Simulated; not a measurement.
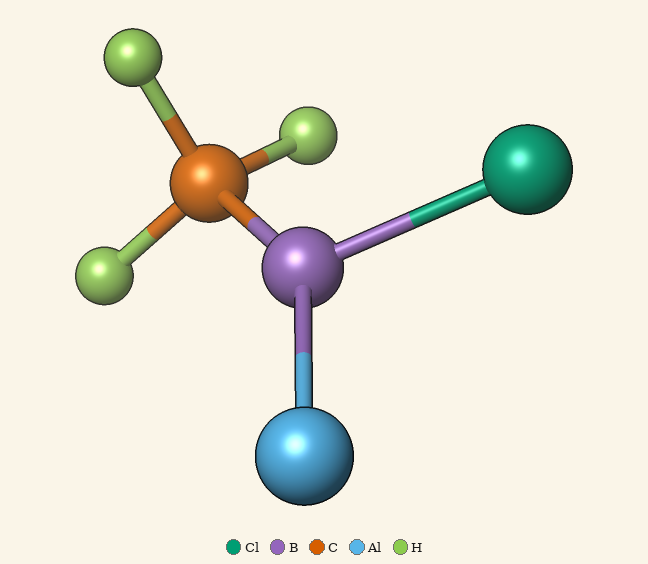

Every bond is drawn as one stick, whatever its order.

The computed structure is the end point of a PBE0-D4/def2-TZVP optimisation. No frequency run is at hand to confirm it as a minimum.

Count the atoms of each element.

Answer. CH₃AlBCl, 7 atoms: 1 carbon, 3 hydrogen, 1 aluminium, 1 boron and 1 chlorine.

Give the symmetry (Schoenflies symbol).

Answer. C1.

Count the bonded pairs by element.

Answer. 3 C–H, 1 B–Cl, 1 C–B, 1 Al–B. Sticks follow a distance rule.

The parts below concern this one geometry. Atoms keep their numbers from picture to picture.

## Shape

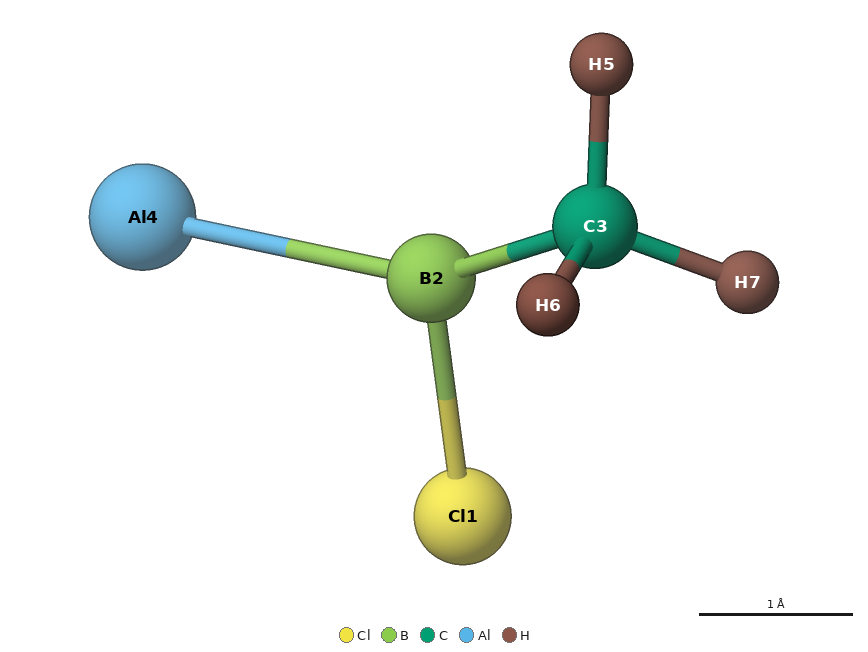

No frequency run is at hand to confirm it as a minimum.

Give the bond lengths.

```tsv
bond	length (Å)
Cl1–B2	1.812
B2–C3	1.551
B2–Al4	2.214
C3–H5	1.092
C3–H6	1.101
C3–H7	1.094
```

## Dipole moment

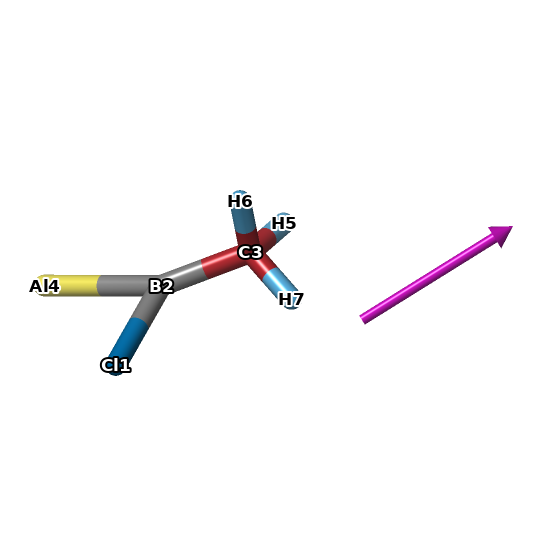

The arrow beside the molecule shows the direction of the dipole moment, from the negative to the positive end (its length means nothing). No frequency run is at hand to confirm it as a minimum. Properties computed with RKS PBE0-D4/def2-TZVP.

How large is the dipole moment?

Answer. 1.89 D; it points from the side of Al4 to the side of H5 (the outermost atoms at the two ends).

## Electronic properties

No frequency run is at hand to confirm it as a minimum. Properties computed with RHF-CCSD(T), frozen core/def2-TZVPP.

What is the T1 diagnostic?

Answer. 0.013.

## Charges

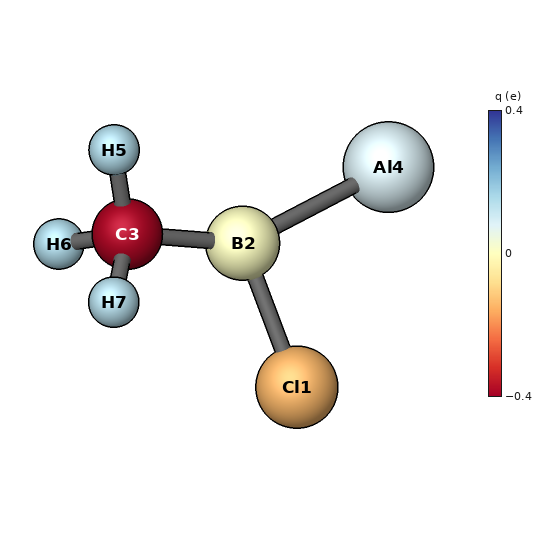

Atoms are coloured by their Mulliken charges. No frequency run is at hand to confirm it as a minimum. Method: RKS PBE0-D4/def2-TZVP.

Give the Mulliken charges atom by atom.

```csv
atom,value (e)
Cl1,−0.14
B2,0.00
C3,−0.38
Al4,0.08
H5,0.15
H6,0.15
H7,0.14
```

Mulliken values depend strongly on the basis set and can even reverse the polarity of a bond.

Wall times with 7 atoms in the input: CCSD(T)/def2-TZVPP, 35 s; PBE0-D4/def2-TZVP, 2.9 min. They ran on 2 threads of Arm Neoverse V1. Launch command: `dft run in.yaml --threads 2 --pin off --events-out ev --progress --plain --max-ram 4352MiB`. Each time covers all that its run computed. The hosts were shared, and the program was a development build.
